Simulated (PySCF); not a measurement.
# C4H7Ga: core binding energies at several levels of theory, part 2 of 3

PySCF 2.14.0. Atoms count from 0. Earlier steps stand in the parts before.

## (6) X-ray photoelectron lines: PBE, X2C

What the job is given:

```
{"job": {"kind": "xps", "xc": "PBE"}, "charge": 0, "multiplicity": 1}
C     -1.566615     0.719057    -0.563400
C     -0.831683    -0.482800    -0.015956
C     -0.228934    -0.497092     1.335550
C      0.647979    -0.424810     0.360664
Ga     2.489810    -0.223777    -0.188065
H     -1.160772     1.653397    -0.145044
H     -1.477875     0.772587    -1.661076
H     -2.641838     0.678579    -0.321488
H     -1.203273    -1.438724    -0.421720
H     -0.415864    -0.490091     2.408664
H      2.807486     0.245220    -1.649673
H      3.621198    -0.538312     0.852277
```

With the program's defaults for keys left out, this is: delta-SCF UKS PBE, pcX-2 on the ionised atom, pcseg-1 elsewhere, spin-free X2C.

Output:

```text
ground state, core basis on atom 0 (C), 149 functions
  cycle   1  E = -2095.77081989  |g| = 5.31e-01
  cycle   2  E = -2095.53183146  |g| = 1.01e+00
  cycle   3  E = -2095.84311024  |g| = 1.62e-01
  cycle   4  E = -2095.84863601  |g| = 1.21e-01
  cycle   5  E = -2095.85205052  |g| = 4.03e-02
  cycle   6  E = -2095.85245157  |g| = 1.17e-02
  cycle   7  E = -2095.85249124  |g| = 1.50e-03
  cycle   8  E = -2095.85249320  |g| = 6.89e-04
  cycle   9  E = -2095.85249112  |g| = 1.87e-04
  E(ground) = -2095.85676582 Eh
hole in C 1s of atom 0
  cycle   1  E = -2084.65764297  |g| = 1.52e+00
  cycle   2  E = -2083.52617858  |g| = 2.11e+00
  cycle   3  E = -2085.13176769  |g| = 4.06e-01
  cycle   4  E = -2085.16295675  |g| = 3.09e-01
  cycle   5  E = -2085.20948787  |g| = 7.28e-02
  cycle   6  E = -2085.21030682  |g| = 5.79e-02
  cycle   7  E = -2085.21208818  |g| = 5.24e-03
  cycle   8  E = -2085.21210174  |g| = 2.21e-03
  cycle   9  E = -2085.21210359  |g| = 7.26e-04
  cycle  10  E = -2085.21210272  |g| = 2.67e-04
  E(ion) = -2085.21643834 Eh   <S^2> = 0.7606   hole on atom = 1.000   binding energy = 289.538 eV
ground state, core basis on atom 1 (C), 149 functions
  cycle   1  E = -2095.85415483  |g| = 7.33e-02
  cycle   2  E = -2095.85401489  |g| = 2.85e-02
  cycle   3  E = -2095.85382280  |g| = 3.89e-02
  cycle   4  E = -2095.85420972  |g| = 6.05e-03
  cycle   5  E = -2095.85422002  |g| = 1.26e-03
  cycle   6  E = -2095.85422075  |g| = 2.69e-04
  E(ground) = -2095.85867540 Eh
hole in C 1s of atom 1
  cycle   1  E = -2084.62854551  |g| = 1.53e+00
  cycle   2  E = -2083.03727152  |g| = 2.38e+00
  cycle   3  E = -2085.13430634  |g| = 3.74e-01
  cycle   4  E = -2085.18015989  |g| = 1.98e-01
  cycle   5  E = -2085.18521511  |g| = 1.73e-01
  cycle   6  E = -2085.20108205  |g| = 1.20e-02
  cycle   7  E = -2085.20117485  |g| = 3.47e-03
  cycle   8  E = -2085.20118493  |g| = 1.68e-03
  cycle   9  E = -2085.20118721  |g| = 3.74e-04
  E(ion) = -2085.20558563 Eh   <S^2> = 0.7622   hole on atom = 1.000   binding energy = 289.885 eV
ground state, core basis on atom 2 (C), 149 functions
  cycle   1  E = -2095.85428629  |g| = 7.52e-02
  cycle   2  E = -2095.85362439  |g| = 5.46e-02
  cycle   3  E = -2095.85292410  |g| = 7.46e-02
  cycle   4  E = -2095.85435417  |g| = 1.55e-02
  cycle   5  E = -2095.85441650  |g| = 5.86e-04
  cycle   6  E = -2095.85441705  |g| = 2.09e-04
  E(ground) = -2095.85900153 Eh
hole in C 1s of atom 2
  cycle   1  E = -2084.62591687  |g| = 1.53e+00
  cycle   2  E = -2081.97787562  |g| = 2.49e+00
  cycle   3  E = -2084.94030073  |g| = 6.31e-01
  cycle   4  E = -2085.07635899  |g| = 5.26e-01
  cycle   5  E = -2085.17536267  |g| = 2.63e-01
  cycle   6  E = -2085.20913429  |g| = 3.82e-02
  cycle   7  E = -2085.20983574  |g| = 1.70e-02
  cycle   8  E = -2085.20996936  |g| = 4.49e-03
  cycle   9  E = -2085.20998317  |g| = 1.47e-03
  cycle  10  E = -2085.20998499  |g| = 8.11e-04
  cycle  11  E = -2085.20998589  |g| = 3.40e-04
  E(ion) = -2085.21449927 Eh   <S^2> = 0.7807   hole on atom = 1.000   binding energy = 289.652 eV
ground state, core basis on atom 3 (C), 149 functions
  cycle   1  E = -2095.85530018  |g| = 7.57e-02
  cycle   2  E = -2095.85404358  |g| = 7.32e-02
  cycle   3  E = -2095.85384247  |g| = 7.79e-02
  cycle   4  E = -2095.85544776  |g| = 8.06e-03
  cycle   5  E = -2095.85546724  |g| = 4.35e-04
  E(ground) = -2095.85988260 Eh
hole in C 1s of atom 3
  cycle   1  E = -2084.63933587  |g| = 1.54e+00
  cycle   2  E = -2082.33204283  |g| = 2.53e+00
  cycle   3  E = -2085.07928617  |g| = 4.79e-01
  cycle   4  E = -2085.10028508  |g| = 4.94e-01
  cycle   5  E = -2085.20953713  |g| = 2.03e-01
  cycle   6  E = -2085.22823343  |g| = 2.94e-02
  cycle   7  E = -2085.22864409  |g| = 1.34e-02
  cycle   8  E = -2085.22874372  |g| = 2.72e-03
  cycle   9  E = -2085.22874933  |g| = 1.56e-03
  cycle  10  E = -2085.22875258  |g| = 1.14e-03
  cycle  11  E = -2085.22875306  |g| = 2.22e-04
  E(ion) = -2085.23319425 Eh   <S^2> = 0.7801   hole on atom = 1.000   binding energy = 289.167 eV
```

Wall time 16 s (1 thread of Arm Neoverse V2, shared host); peak memory 0.58 GiB.

The holes in one table. −ε is the ground-state orbital energy:

```csv
hole,stands for,environment,ΔSCF (eV),−ε (eV),⟨S²⟩
C1s on C0,C0,methyl carbon,289.54,268.7,0.761
C1s on C1,C1,three-membered-ring carbon,289.89,269.6,0.762
C1s on C2,C2,alkene CH,289.65,269.7,0.781
C1s on C3,C3,fully substituted alkene carbon,289.17,269.3,0.780
```

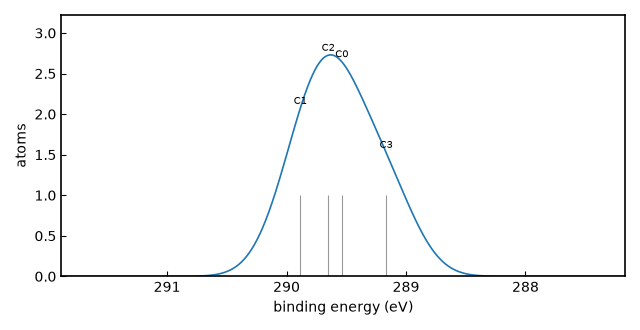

The C1s photoelectron lines, weighted by the number of atoms. Lines are broadened to a width of 0.60 eV (Gaussian).

## (7) X-ray photoelectron lines: HF, X2C

Same as in step 6 but for these lines:

```diff
@@ -1,2 +1,2 @@
-{"job": {"kind": "xps", "xc": "PBE"}, "charge": 0, "multiplicity": 1}
+{"job": {"kind": "xps", "xc": "HF"}, "charge": 0, "multiplicity": 1}
 C     -1.566615     0.719057    -0.563400
```

Level: delta-SCF UKS HF, pcX-2 on the ionised atom, pcseg-1 elsewhere, spin-free X2C.

Output:

```text
ground state, core basis on atom 0 (C), 149 functions
  cycle   1  E = -2093.54902868  |g| = 3.51e-01
  cycle   2  E = -2093.59963685  |g| = 1.07e-01
  cycle   3  E = -2093.60380926  |g| = 5.11e-02
  cycle   4  E = -2093.60455455  |g| = 8.30e-03
  cycle   5  E = -2093.60457813  |g| = 2.62e-03
  cycle   6  E = -2093.60458089  |g| = 7.60e-04
  cycle   7  E = -2093.60458123  |g| = 2.56e-04
  E(ground) = -2093.60458123 Eh
hole in C 1s of atom 0
  cycle   1  E = -2082.38825038  |g| = 1.49e+00
  cycle   2  E = -2082.74449854  |g| = 7.58e-01
  cycle   3  E = -2082.93418389  |g| = 1.07e-01
  cycle   4  E = -2082.93912549  |g| = 2.46e-02
  cycle   5  E = -2082.93968689  |g| = 1.55e-02
  cycle   6  E = -2082.94012693  |g| = 8.22e-03
  cycle   7  E = -2082.94029466  |g| = 3.15e-03
  cycle   8  E = -2082.94031088  |g| = 1.16e-03
  cycle   9  E = -2082.94031337  |g| = 4.57e-04
  E(ion) = -2082.94031337 Eh   <S^2> = 0.7864   hole on atom = 1.000   binding energy = 290.190 eV
ground state, core basis on atom 1 (C), 149 functions
  cycle   1  E = -2093.60899096  |g| = 2.91e-02
  cycle   2  E = -2093.60909809  |g| = 5.29e-03
  cycle   3  E = -2093.60910512  |g| = 2.48e-03
  cycle   4  E = -2093.60910676  |g| = 3.60e-04
  E(ground) = -2093.60910676 Eh
hole in C 1s of atom 1
  cycle   1  E = -2082.36195913  |g| = 1.50e+00
  cycle   2  E = -2082.66009018  |g| = 8.94e-01
  cycle   3  E = -2082.92674850  |g| = 1.29e-01
  cycle   4  E = -2082.93444152  |g| = 2.74e-02
  cycle   5  E = -2082.93523218  |g| = 1.66e-02
  cycle   6  E = -2082.93570193  |g| = 1.05e-02
  cycle   7  E = -2082.93599796  |g| = 4.79e-03
  cycle   8  E = -2082.93605189  |g| = 1.98e-03
  cycle   9  E = -2082.93606092  |g| = 7.81e-04
  cycle  10  E = -2082.93606275  |g| = 5.53e-04
  cycle  11  E = -2082.93606393  |g| = 5.22e-04
  cycle  12  E = -2082.93606484  |g| = 5.23e-04
  cycle  13  E = -2082.93606494  |g| = 5.23e-04
  cycle  14  E = -2082.93606051  |g| = 4.86e-04
  E(ion) = -2082.93606051 Eh   <S^2> = 0.7984   hole on atom = 1.000   binding energy = 290.428 eV
ground state, core basis on atom 2 (C), 149 functions
  cycle   1  E = -2093.60820026  |g| = 2.82e-02
  cycle   2  E = -2093.60828792  |g| = 6.56e-03
  cycle   3  E = -2093.60829726  |g| = 3.30e-03
  cycle   4  E = -2093.60829995  |g| = 4.12e-04
  E(ground) = -2093.60829995 Eh
hole in C 1s of atom 2
  cycle   1  E = -2082.35525450  |g| = 1.50e+00
  cycle   2  E = -2082.62353656  |g| = 9.66e-01
  cycle   3  E = -2082.93168218  |g| = 1.54e-01
  cycle   4  E = -2082.94352824  |g| = 4.92e-02
  cycle   5  E = -2082.94542975  |g| = 2.51e-02
  cycle   6  E = -2082.94715255  |g| = 1.83e-02
  cycle   7  E = -2082.94880239  |g| = 1.44e-02
  cycle   8  E = -2082.94989192  |g| = 1.17e-02
  cycle   9  E = -2082.95113003  |g| = 7.22e-03
  cycle  10  E = -2082.95162477  |g| = 2.58e-03
  cycle  11  E = -2082.95164980  |g| = 1.22e-03
  cycle  12  E = -2082.95165650  |g| = 5.91e-04
  cycle  13  E = -2082.95165719  |g| = 3.43e-04
  E(ion) = -2082.95165719 Eh   <S^2> = 1.0397   hole on atom = 1.000   binding energy = 289.982 eV
ground state, core basis on atom 3 (C), 149 functions
  cycle   1  E = -2093.61080666  |g| = 3.04e-02
  cycle   2  E = -2093.61092671  |g| = 8.20e-03
  cycle   3  E = -2093.61093873  |g| = 4.85e-03
  cycle   4  E = -2093.61094445  |g| = 3.44e-04
  E(ground) = -2093.61094445 Eh
hole in C 1s of atom 3
  cycle   1  E = -2082.38220525  |g| = 1.50e+00
  cycle   2  E = -2082.61521218  |g| = 1.01e+00
  cycle   3  E = -2082.96021514  |g| = 1.62e-01
  cycle   4  E = -2082.97227221  |g| = 4.42e-02
  cycle   5  E = -2082.97380944  |g| = 2.28e-02
  cycle   6  E = -2082.97521053  |g| = 1.73e-02
  cycle   7  E = -2082.97685039  |g| = 1.32e-02
  cycle   8  E = -2082.97800348  |g| = 9.95e-03
  cycle   9  E = -2082.97888228  |g| = 5.96e-03
  cycle  10  E = -2082.97919239  |g| = 2.37e-03
  cycle  11  E = -2082.97922277  |g| = 1.13e-03
  cycle  12  E = -2082.97922697  |g| = 5.78e-04
  cycle  13  E = -2082.97922776  |g| = 3.09e-04
  E(ion) = -2082.97922776 Eh   <S^2> = 1.0149   hole on atom = 1.000   binding energy = 289.304 eV
```

Wall time 23 s (1 thread of Arm Neoverse V2, shared host); peak memory 0.58 GiB.

The holes in one table. −ε is the ground-state orbital energy:

```csv
hole,stands for,environment,ΔSCF (eV),−ε (eV),⟨S²⟩
C1s on C0,C0,methyl carbon,290.19,305.2,0.786
C1s on C1,C1,three-membered-ring carbon,290.43,306.0,0.798
C1s on C2,C2,alkene CH,289.98 (doubtful),306.2,1.040
C1s on C3,C3,fully substituted alkene carbon,289.30 (doubtful),305.5,1.015
```

Doubtful: the ion did not converge, its hole moved, or its ⟨S²⟩ is well above 0.75.

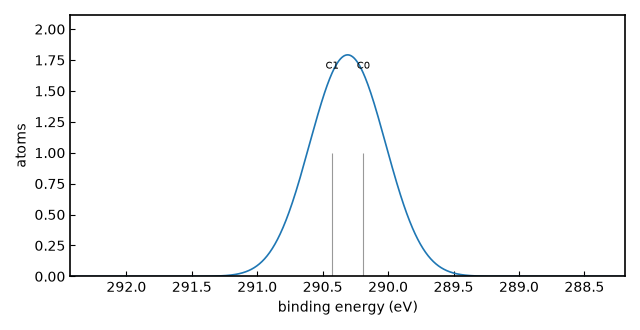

The C1s photoelectron lines, weighted by the number of atoms. Only 2 of the 4 C atoms are covered by sound results. Lines are broadened to a width of 0.60 eV (Gaussian).

## (8) X-ray photoelectron lines: SCAN, X2C

Same as in step 7 but for these lines:

```diff
@@ -1,2 +1,2 @@
-{"job": {"kind": "xps", "xc": "HF"}, "charge": 0, "multiplicity": 1}
+{"job": {"kind": "xps", "basis": "pcX-1"}, "charge": 0, "multiplicity": 1}
 C     -1.566615     0.719057    -0.563400
```

With the program's defaults for keys left out, this is: delta-SCF UKS SCAN, pcX-1 on the ionised atom, pcseg-1 elsewhere, spin-free X2C.

Output:

```text
ground state, core basis on atom 0 (C), 128 functions
  cycle   1  E = -2096.10343593  |g| = 4.78e-01
  cycle   2  E = -2095.99814904  |g| = 7.44e-01
  cycle   3  E = -2096.16587083  |g| = 9.60e-02
  cycle   4  E = -2096.16782799  |g| = 7.13e-02
  cycle   5  E = -2096.16905994  |g| = 2.32e-02
  cycle   6  E = -2096.16919685  |g| = 6.92e-03
  cycle   7  E = -2096.16920692  |g| = 8.70e-04
  cycle   8  E = -2096.16920615  |g| = 4.51e-04
  E(ground) = -2096.43332420 Eh
hole in C 1s of atom 0
  cycle   1  E = -2084.94148230  |g| = 1.50e+00
  cycle   2  E = -2084.30610375  |g| = 1.77e+00
  cycle   3  E = -2085.44020712  |g| = 3.65e-01
  cycle   4  E = -2085.47843652  |g| = 1.98e-01
  cycle   5  E = -2085.49844284  |g| = 5.02e-02
  cycle   6  E = -2085.49895947  |g| = 3.73e-02
  cycle   7  E = -2085.49971700  |g| = 4.78e-03
  cycle   8  E = -2085.49973280  |g| = 2.76e-03
  cycle   9  E = -2085.49973660  |g| = 1.14e-03
  cycle  10  E = -2085.49973807  |g| = 4.76e-04
  E(ion) = -2085.76302765 Eh   <S^2> = 0.7679   hole on atom = 1.000   binding energy = 290.354 eV
ground state, core basis on atom 1 (C), 128 functions
  cycle   1  E = -2096.16964085  |g| = 4.48e-02
  cycle   2  E = -2096.16935333  |g| = 5.45e-02
  cycle   3  E = -2096.17008589  |g| = 3.87e-03
  cycle   4  E = -2096.17008716  |g| = 3.32e-03
  cycle   5  E = -2096.17009050  |g| = 4.81e-04
  E(ground) = -2096.43412183 Eh
hole in C 1s of atom 1
  cycle   1  E = -2084.91151716  |g| = 1.51e+00
  cycle   2  E = -2083.89160523  |g| = 2.03e+00
  cycle   3  E = -2085.42653749  |g| = 3.80e-01
  cycle   4  E = -2085.48337667  |g| = 1.14e-01
  cycle   5  E = -2085.48599493  |g| = 8.46e-02
  cycle   6  E = -2085.48970460  |g| = 2.32e-02
  cycle   7  E = -2085.49000792  |g| = 6.93e-03
  cycle   8  E = -2085.49004211  |g| = 2.64e-03
  cycle   9  E = -2085.49005099  |g| = 1.09e-03
  cycle  10  E = -2085.49005158  |g| = 4.64e-04
  E(ion) = -2085.75276710 Eh   <S^2> = 0.7727   hole on atom = 1.000   binding energy = 290.654 eV
ground state, core basis on atom 2 (C), 128 functions
  cycle   1  E = -2096.16934284  |g| = 4.55e-02
  cycle   2  E = -2096.16784429  |g| = 8.74e-02
  cycle   3  E = -2096.16975224  |g| = 1.63e-02
  cycle   4  E = -2096.16981452  |g| = 6.05e-03
  cycle   5  E = -2096.16982376  |g| = 1.21e-03
  cycle   6  E = -2096.16982426  |g| = 2.99e-04
  E(ground) = -2096.43474799 Eh
hole in C 1s of atom 2
  cycle   1  E = -2084.90720060  |g| = 1.51e+00
  cycle   2  E = -2082.75694516  |g| = 2.22e+00
  cycle   3  E = -2085.23954447  |g| = 6.18e-01
  cycle   4  E = -2085.43499010  |g| = 3.55e-01
  cycle   5  E = -2085.46852018  |g| = 2.42e-01
  cycle   6  E = -2085.49728254  |g| = 2.59e-02
  cycle   7  E = -2085.49773243  |g| = 1.09e-02
  cycle   8  E = -2085.49784798  |g| = 5.88e-03
  cycle   9  E = -2085.49789979  |g| = 3.83e-03
  cycle  10  E = -2085.49793502  |g| = 2.52e-03
  cycle  11  E = -2085.49795219  |g| = 1.72e-03
  cycle  12  E = -2085.49796118  |g| = 7.47e-04
  cycle  13  E = -2085.49796300  |g| = 2.49e-04
  E(ion) = -2085.76162006 Eh   <S^2> = 0.8276   hole on atom = 1.000   binding energy = 290.431 eV
ground state, core basis on atom 3 (C), 128 functions
  cycle   1  E = -2096.16898658  |g| = 5.95e-02
  cycle   2  E = -2096.16437161  |g| = 1.43e-01
  cycle   3  E = -2096.16982326  |g| = 6.63e-03
  cycle   4  E = -2096.16983409  |g| = 3.26e-03
  cycle   5  E = -2096.16983985  |g| = 1.08e-03
  cycle   6  E = -2096.16983948  |g| = 1.91e-04
  E(ground) = -2096.43437367 Eh
hole in C 1s of atom 3
  cycle   1  E = -2084.92286848  |g| = 1.52e+00
  cycle   2  E = -2083.67250703  |g| = 2.12e+00
  cycle   3  E = -2085.35634292  |g| = 5.78e-01
  cycle   4  E = -2085.45376504  |g| = 3.43e-01
  cycle   5  E = -2085.51243464  |g| = 8.66e-02
  cycle   6  E = -2085.51652736  |g| = 2.16e-02
  cycle   7  E = -2085.51678488  |g| = 9.34e-03
  cycle   8  E = -2085.51688362  |g| = 4.30e-03
  cycle   9  E = -2085.51692125  |g| = 3.44e-03
  cycle  10  E = -2085.51694643  |g| = 2.17e-03
  cycle  11  E = -2085.51696023  |g| = 9.59e-04
  cycle  12  E = -2085.51696260  |g| = 4.54e-04
  E(ion) = -2085.78074767 Eh   <S^2> = 0.8160   hole on atom = 1.000   binding energy = 289.900 eV
```

Wall time 21 s (1 thread of Arm Neoverse V2, shared host); peak memory 0.58 GiB.

The holes in one table. −ε is the ground-state orbital energy:

```
     hole  stands for                      environment  ΔSCF (eV)  −ε (eV)   ⟨S²⟩
C1s on C0          C0                    methyl carbon     290.35    273.1  0.768
C1s on C1          C1       three-membered-ring carbon     290.65    274.0  0.773
C1s on C2          C2                        alkene CH     290.43    274.1  0.828
C1s on C3          C3  fully substituted alkene carbon     289.90    273.7  0.816
```

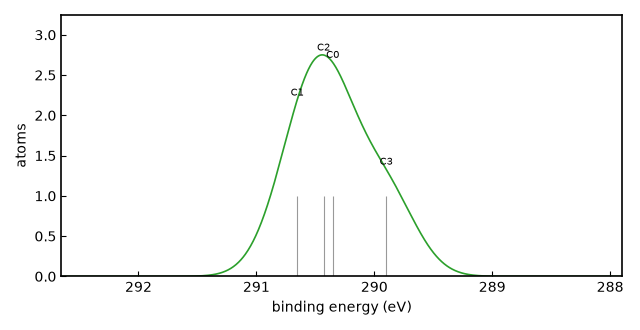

The C1s photoelectron lines, weighted by the number of atoms. Lines are broadened to a width of 0.60 eV (Gaussian).

## (9) X-ray photoelectron lines: SCAN, X2C

Same as in step 8 but for these lines:

```diff
@@ -1,2 +1,2 @@
-{"job": {"kind": "xps", "basis": "pcX-1"}, "charge": 0, "multiplicity": 1}
+{"job": {"kind": "xps", "basis": "def2-TZVP"}, "charge": 0, "multiplicity": 1}
 C     -1.566615     0.719057    -0.563400
```

Level: delta-SCF UKS SCAN, def2-TZVP on the ionised atom, pcseg-1 elsewhere, spin-free X2C.

Output:

```text
ground state, core basis on atom 0 (C), 135 functions
  cycle   1  E = -2096.11839505  |g| = 4.88e-01
  cycle   2  E = -2096.00432868  |g| = 7.68e-01
  cycle   3  E = -2096.18328702  |g| = 1.01e-01
  cycle   4  E = -2096.18553465  |g| = 7.31e-02
  cycle   5  E = -2096.18681806  |g| = 2.38e-02
  cycle   6  E = -2096.18696612  |g| = 7.27e-03
  cycle   7  E = -2096.18698080  |g| = 9.10e-04
  cycle   8  E = -2096.18698088  |g| = 4.66e-04
  E(ground) = -2096.45153345 Eh
hole in C 1s of atom 0
  cycle   1  E = -2084.95793438  |g| = 1.47e+00
  cycle   2  E = -2084.34526820  |g| = 1.65e+00
  cycle   3  E = -2085.42589439  |g| = 4.04e-01
  cycle   4  E = -2085.48166024  |g| = 2.00e-01
  cycle   5  E = -2085.50244217  |g| = 4.49e-02
  cycle   6  E = -2085.50274048  |g| = 3.72e-02
  cycle   7  E = -2085.50349745  |g| = 5.04e-03
  cycle   8  E = -2085.50351282  |g| = 2.82e-03
  cycle   9  E = -2085.50351943  |g| = 1.24e-03
  cycle  10  E = -2085.50352032  |g| = 4.91e-04
  E(ion) = -2085.76687412 Eh   <S^2> = 0.7668   hole on atom = 1.000   binding energy = 290.744 eV
ground state, core basis on atom 1 (C), 135 functions
  cycle   1  E = -2096.18935832  |g| = 2.25e-02
  cycle   2  E = -2096.18930137  |g| = 2.61e-02
  cycle   3  E = -2096.18948321  |g| = 2.83e-03
  cycle   4  E = -2096.18948526  |g| = 3.41e-03
  cycle   5  E = -2096.18948397  |g| = 5.15e-04
  cycle   6  E = -2096.18948443  |g| = 1.47e-04
  E(ground) = -2096.45413079 Eh
hole in C 1s of atom 1
  cycle   1  E = -2084.93036643  |g| = 1.48e+00
  cycle   2  E = -2083.92639564  |g| = 1.91e+00
  cycle   3  E = -2085.40926532  |g| = 4.29e-01
  cycle   4  E = -2085.48943208  |g| = 1.04e-01
  cycle   5  E = -2085.49219043  |g| = 7.57e-02
  cycle   6  E = -2085.49506009  |g| = 2.63e-02
  cycle   7  E = -2085.49544858  |g| = 7.37e-03
  cycle   8  E = -2085.49548441  |g| = 2.81e-03
  cycle   9  E = -2085.49549751  |g| = 1.04e-03
  cycle  10  E = -2085.49549909  |g| = 5.03e-04
  cycle  11  E = -2085.49549811  |g| = 2.78e-04
  E(ion) = -2085.75834251 Eh   <S^2> = 0.7720   hole on atom = 1.000   binding energy = 291.047 eV
ground state, core basis on atom 2 (C), 135 functions
  cycle   1  E = -2096.18908648  |g| = 2.08e-02
  cycle   2  E = -2096.18878258  |g| = 3.97e-02
  cycle   3  E = -2096.18917705  |g| = 7.68e-03
  cycle   4  E = -2096.18919227  |g| = 3.70e-03
  cycle   5  E = -2096.18919370  |g| = 7.35e-04
  cycle   6  E = -2096.18919345  |g| = 2.38e-04
  E(ground) = -2096.45471412 Eh
hole in C 1s of atom 2
  cycle   1  E = -2084.92625447  |g| = 1.48e+00
  cycle   2  E = -2082.77430894  |g| = 2.09e+00
  cycle   3  E = -2085.16056088  |g| = 7.10e-01
  cycle   4  E = -2085.46951157  |g| = 2.60e-01
  cycle   5  E = -2085.46958374  |g| = 2.57e-01
  cycle   6  E = -2085.50277768  |g| = 2.93e-02
  cycle   7  E = -2085.50336807  |g| = 1.04e-02
  cycle   8  E = -2085.50347842  |g| = 6.40e-03
  cycle   9  E = -2085.50353711  |g| = 3.94e-03
  cycle  10  E = -2085.50357496  |g| = 2.83e-03
  cycle  11  E = -2085.50359349  |g| = 2.01e-03
  cycle  12  E = -2085.50360474  |g| = 8.81e-04
  cycle  13  E = -2085.50360593  |g| = 3.33e-04
  E(ion) = -2085.76741199 Eh   <S^2> = 0.8266   hole on atom = 1.000   binding energy = 290.816 eV
ground state, core basis on atom 3 (C), 135 functions
  cycle   1  E = -2096.19040210  |g| = 3.19e-02
  cycle   2  E = -2096.18918132  |g| = 7.42e-02
  cycle   3  E = -2096.19065191  |g| = 6.30e-03
  cycle   4  E = -2096.19066789  |g| = 1.68e-03
  cycle   5  E = -2096.19066625  |g| = 8.17e-04
  cycle   6  E = -2096.19066466  |g| = 1.30e-04
  E(ground) = -2096.45570904 Eh
hole in C 1s of atom 3
  cycle   1  E = -2084.94268605  |g| = 1.48e+00
  cycle   2  E = -2083.72823944  |g| = 1.96e+00
  cycle   3  E = -2085.29983094  |g| = 6.65e-01
  cycle   4  E = -2085.46411137  |g| = 3.21e-01
  cycle   5  E = -2085.51625704  |g| = 9.77e-02
  cycle   6  E = -2085.52152847  |g| = 2.61e-02
  cycle   7  E = -2085.52189179  |g| = 9.81e-03
  cycle   8  E = -2085.52200797  |g| = 4.90e-03
  cycle   9  E = -2085.52205614  |g| = 3.99e-03
  cycle  10  E = -2085.52209013  |g| = 3.04e-03
  cycle  11  E = -2085.52211448  |g| = 1.33e-03
  cycle  12  E = -2085.52212004  |g| = 5.76e-04
  cycle  13  E = -2085.52212147  |g| = 2.62e-04
  E(ion) = -2085.78603709 Eh   <S^2> = 0.8195   hole on atom = 1.000   binding energy = 290.337 eV
```

It took 25 s on 1 thread of Arm Neoverse V2, shared host; peak memory 0.58 GiB.

The holes in one table. −ε is the ground-state orbital energy:

| hole | stands for | environment | ΔSCF (eV) | −ε (eV) | ⟨S²⟩ |
| --- | --- | --- | --- | --- | --- |
| C1s on C0 | C0 | methyl carbon | 290.74 | 273.2 | 0.767 |
| C1s on C1 | C1 | three-membered-ring carbon | 291.05 | 274.0 | 0.772 |
| C1s on C2 | C2 | alkene CH | 290.82 | 274.1 | 0.827 |
| C1s on C3 | C3 | fully substituted alkene carbon | 290.34 | 273.7 | 0.819 |

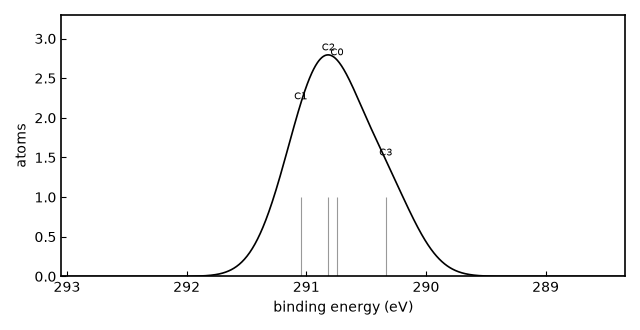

The C1s photoelectron lines, weighted by the number of atoms. Lines are broadened to a width of 0.60 eV (Gaussian).

[end of part 2 of 3]
